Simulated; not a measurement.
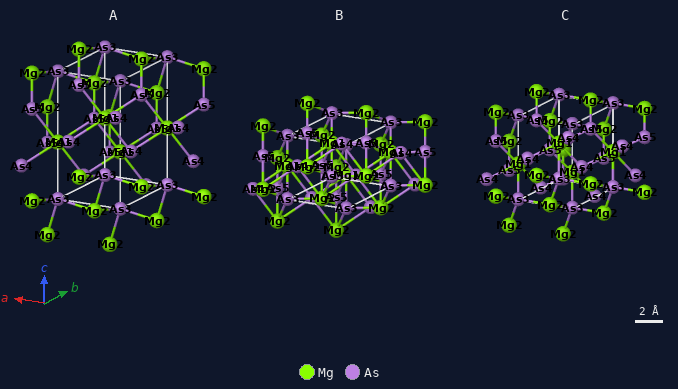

3 geometries from one relaxation of solid Mg₂As₃ (a generated structure, set up in P3m1) (coarse preliminary run), in shuffled order. The picture is a ball-and-stick view of the cell of the calculation, seen from a free direction.

Level of theory: DFT PBE+D3(BJ), scalar-relativistic, plane waves, PAW. (plane-wave cutoff 420 eV; k-point mesh 6 × 6 × 2; occupations gaussian; smearing width 0.1 eV; no spin polarisation; cell and atoms relaxed; force threshold 0.04 eV/Å; at most 70 steps)

> Order the frames from highest to lowest energy.

A, C, B. They are steps 0, 7, 18, at +7.230 eV per cell of the calculation, +1.109 eV per cell of the calculation relative to the last. Over 17 accepted moves (18 points after the start) the energy falls by 7.230 eV per cell of the calculation. Largest force component: 0.95 eV/Å at the start, 0.013 eV/Å at the end. The pressure goes from −7.35 to 0.05 GPa. At 1 point the geometry stayed and the basis and grid were re-selected for the new cell (energy shift of 2.3 meV per cell of the calculation at most each time). The atom that moves furthest relative to the cell is As5 (0.67 Å along −c). Largest moves by element: As 0.67 Å, Mg 0.51 Å. Cell: a = b 4.896 → 4.617 Å (−5.7 %), c 11.364 → 5.626 Å (−50.5 %). Volume −56.0 %. Near-neighbour distances that change, for instance: Mg2–As5 8.182 → 2.955 Å, Mg1–As3 6.307 → 2.670 Å, Mg2–As4 5.617 → 3.138 Å, Mg1–As3 (another image) 5.057 → 2.956 Å. New bonds form, among them: Mg1–As3 (5.06 → 2.96 Å), Mg1–As3 (6.31 → 2.67 Å), Mg2–As4 (5.62 → 3.14 Å), Mg2–As5 (8.18 → 2.96 Å). Among the angles between lasting bonds that change: As3–Mg2–As5 117.3° → 97.5°, Mg2–As3–Mg2 100.6° → 118.3°, As3–Mg2–As3 100.6° → 118.3°. The space group (tolerance 0.01 Å) goes from P3m1 (No. 156) to P-3m1 (No. 164). Cost: 5.4 min on 1 thread of Intel(R) Xeon(R) Processor @ 2.50GHz (Skylake/Cascade Lake), on a shared host, peak memory 0.49 GiB.
